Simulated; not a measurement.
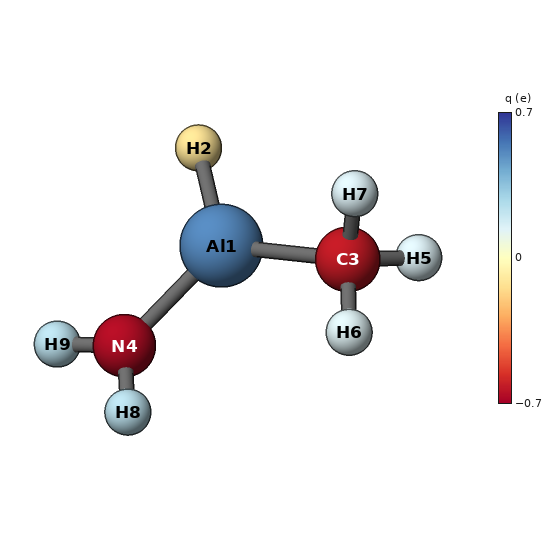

Atoms are coloured by their Mulliken charges. Computed geometry: PBE0-D4/def2-TZVP optimisation. Level of theory: RKS PBE0-D4/def2-TZVP.

Give the Mulliken charges atom by atom.

| atom | value (e) |
| --- | --- |
| Al1 | 0.51 |
| H2 | −0.12 |
| C3 | −0.62 |
| N4 | −0.66 |
| H5 | 0.14 |
| H6 | 0.14 |
| H7 | 0.14 |
| H8 | 0.23 |
| H9 | 0.23 |

Mulliken values depend strongly on the basis set and can even reverse the polarity of a bond.

Time and hardware: the PBE0-D4/def2-TZVP vibrational analysis behind this (9 atoms in its input) took 22 s of wall time on 8 threads of AMD EPYC 7B13. The host was shared, and the program was a development build.
